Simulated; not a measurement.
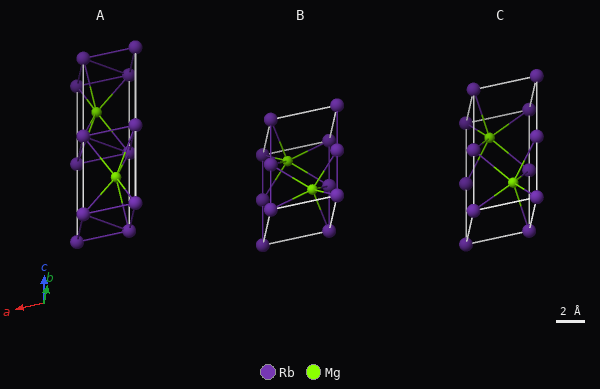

3 geometries from one relaxation of a crystal of RbMg (built on the nickel arsenide_194 type), in shuffled order. Style: ball-and-stick. Shown: the cell of the calculation, from a free direction.

Case: nickel arsenide type (P6_3/mmc, No. 194).

Level of theory: DFT PBE, scalar-relativistic, plane waves, PAW. (plane-wave cutoff 420 eV; k-point mesh 12 × 12 × 6; occupations gaussian; smearing width 0.1 eV; no spin polarisation; cell and atoms relaxed; force threshold 0.01 eV/Å; at most 80 steps)

> Order the frames from highest to lowest energy.

B, C, A. They are steps 0, 8, 23, at +0.870 eV per cell of the calculation, +0.355 eV per cell of the calculation relative to the last. The atoms keep their places relative to the cell (all moves are under 0.005 Å). The drawn cell changes as follows: a = b 5.291 → 4.149 Å (−21.6 %), c 7.558 → 13.061 Å (+72.8 %); the volume changes by +6.3 %. Among the contacts that change: Rb–Rb 3.779 → 6.530 Å, Rb–Rb 5.291 → 4.149 Å, Mg–Rb 3.592 → 4.050 Å. Bonds break: Rb–Rb (3.78 → 6.53 Å). Among the angles between lasting bonds that change: Rb–Mg–Rb 63.5° → 107.5°, Rb–Mg–Rb 94.9° → 61.6°, Mg–Rb–Mg 94.9° → 61.6°. The space group stays P6_3/mmc (No. 194). Over 20 accepted moves (23 points after the start) the energy falls by 0.870 eV per cell of the calculation. All forces vanish by symmetry, so only the cell relaxes. The pressure goes from 2.33 to 0.00 GPa. The SCF was repeated 3 times at an unchanged geometry on a basis and grid sized afresh for the cell, which shifted the energy by 64.0 meV per cell of the calculation at most. Cost: 6.9 min on 1 thread of Arm Neoverse V1 (shared host), peak memory 0.64 GiB.
